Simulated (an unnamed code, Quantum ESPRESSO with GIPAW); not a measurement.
# Telling kinds of silicon apart in amorphous Si₁₅H₄O₂₈

Amorphous silica with Si-H groups of composition Si₁₅H₄O₂₈, as a cell of 47 atoms that classical molecular dynamics quenched from the melt and PBE-D3(BJ) relaxed. The quenched model held F in place of H, which was exchanged before the relaxation. Each point is one Si atom, with its shielding from a GIPAW calculation (PBE, Quantum ESPRESSO) and the mean angle at its bridging oxygens. Qⁿ stands for a tetrahedron with n bridging oxygens.

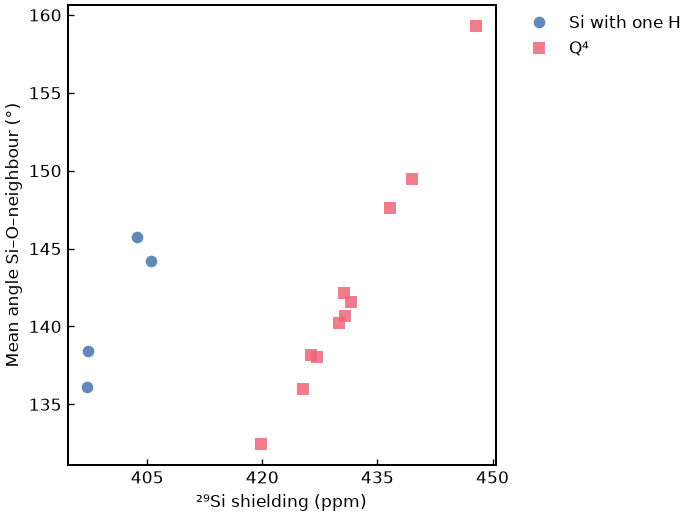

Si with one H averages 400.9 ppm and Q⁴ 431.4 ppm. The two don't overlap on this axis. Within each kind the shielding rises as the angle opens, by 1.01 ppm a degree (correlation 0.99). The cell is small and was quenched fast, so it shows how the kinds of atom differ, not how many of each a real glass holds.

Wall times in the study that this comes from, which may hold more runs than are used here (Si15H4O28, 47 atoms), on shared hosts:

| program | run | level | k-mesh | cutoff | hardware | wall time |
| --- | --- | --- | --- | --- | --- | --- |
| unnamed code | cell relaxation | PBE-D3(BJ) | 2×2×2 | 420 eV | 5 threads of Intel Xeon at 2.30GHz | 2.6 min |
| unnamed code | SCF and fields at the nuclei | PBE | 2×2×2 | 420 eV | 5 threads of Intel Xeon at 2.30GHz | 22 s |

Each time is that of one step. Some steps read the files of earlier runs, which need not all be listed here.

[This study's Quantum ESPRESSO runs used a patched development version (8.0dev).]
